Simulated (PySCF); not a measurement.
# C₆H₁₀BFO: what the fields show

```xyz
19

C    -2.9250   -1.7667   -0.1798
C    -1.9584   -1.0943    0.0323
C    -0.7960   -0.2533    0.2669
C    -1.2376    1.2090    0.3767
C     0.2193   -0.4828   -0.8651
C     1.5702    0.1874   -0.6145
O     2.2187   -0.3990    0.5041
B     2.3678    0.1748    1.6794
F     1.9342    1.4214    1.9052
H    -3.7696   -2.3639   -0.3544
H    -0.3389   -0.5612    1.2164
H    -0.4120    1.8395    0.6949
H    -1.6103    1.5668   -0.5814
H    -2.0353    1.2994    1.1109
H    -0.1888   -0.0986   -1.8019
H     0.3833   -1.5567   -0.9783
H     2.2254    0.0222   -1.4764
H     1.4483    1.2640   -0.4629
H     2.8950   -0.3986    2.5509
```

Geometry: GFN2-xTB.

These are results of PySCF, PBE0/pcSseg-1, SCF density, gas phase, non-relativistic, not measurements.

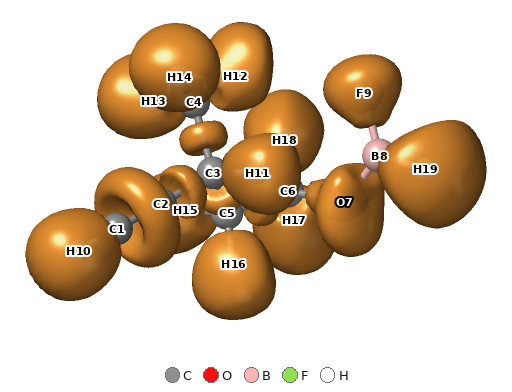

Figure 1. Isosurface of the electron localisation function at 0.75 (orange), seen at a tilt. Core shells and regions of very low density are left out.

### Where are the electrons localised?

The surface consists of five regions between bonded C–C atoms (shared pairs), ten regions around hydrogen nuclei, one region on F in which the atom's valence shell and bonds are merged and one region on O in which the atom's valence shell and bonds are merged. Along the contacts the grid gives the following. C–C (1.20 Å): the ELF peaks at about 0.85 between the atoms; a short, multiple covalent bond. B–O (1.32 Å): the ELF peaks at about 0.90 between the atoms, as expected for a polar covalent bond.

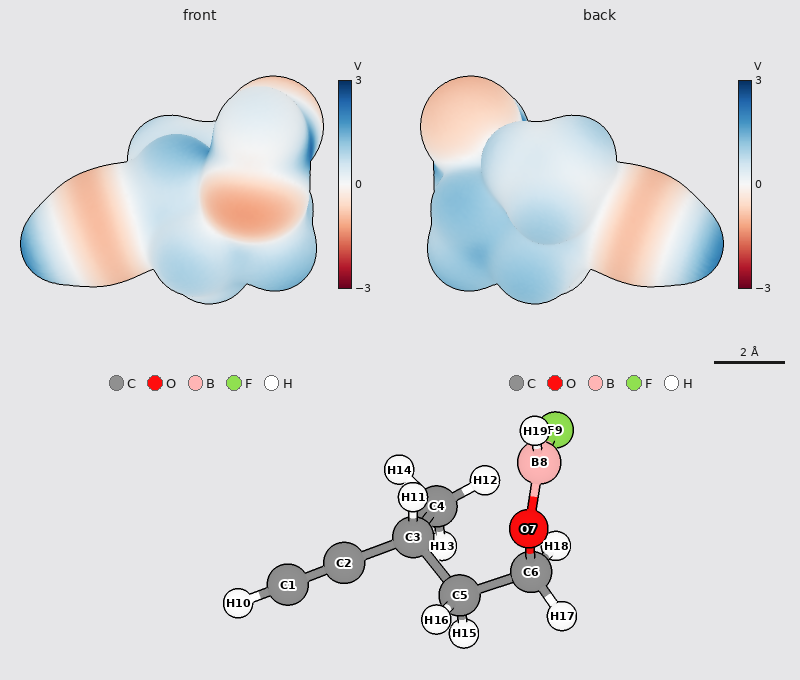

Figure 2. The molecular electrostatic potential painted on the density surface at 0.004 e/bohr³, seen from the front and from behind; red is negative and blue positive. The bare structure is drawn below in the same view.

### Describe the electrostatic potential map.

The most negative region (about −1.2 V, or −28 kcal/mol for a unit charge) lies over O7, the most positive (about +2.2 V, or +51 kcal/mol for a unit charge) over B8. O7 is a likely acceptor of a hydrogen bond.

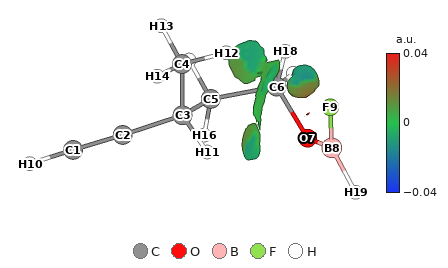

Figure 3. Non-covalent interaction (NCI) plot: the surface where the reduced density gradient is 0.6, for densities under 0.05 a.u., coloured by sign(λ₂)ρ; seen from one side.

### What holds or crowds the atoms apart from the covalent bonds?

Between H18 and C6 on one side and H12 and C4 on the other: a weak contact, attractive (blue-green) on one side and crowded (olive to red) on the other; between H11 and C3 on one side and O7 and B8 on the other: a weak contact, attractive (blue-green) on one side and crowded (olive to red) on the other; between H18 and C6 on one side and F9 and B8 on the other: a weak contact, attractive (blue-green) on one side and crowded (olive to red) on the other; between H12 on one side and F9 on the other: a weak contact (green).

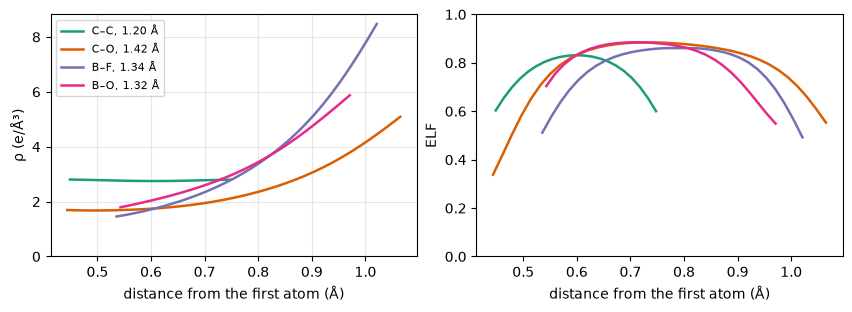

Figure 4. Total electron density and electron localisation function along straight lines between neighbouring atoms. The curves leave out the atomic cores.

### Compare the contacts.

C–C (1.20 Å): ρ at the midpoint is about 2.7 e/Å³; the ELF peaks at about 0.85 between the atoms; a short, multiple covalent bond.
C–O (1.42 Å): ρ is about 2 e/Å³ halfway, with its minimum of 1.7 e/Å³ about 0.5 Å from C; the ELF peaks at about 0.90 between the atoms (a polar covalent bond).
B–F (1.34 Å): ρ is about 2.1 e/Å³ halfway; the ELF peaks at about 0.85 between the atoms, as expected for a shared but strongly polarised pair.
B–O (1.32 Å): the density is about 2.3 e/Å³ at the midpoint; the ELF peaks at about 0.90 between the atoms: a short, strongly polar bond.

The PBE0/pcSseg-1 NMR shielding run behind this (19 atoms in its input) took 87 s (wall time) on one thread of Arm Neoverse N1, with a peak memory of 0.91 GiB. The host was shared, so the time is rough.
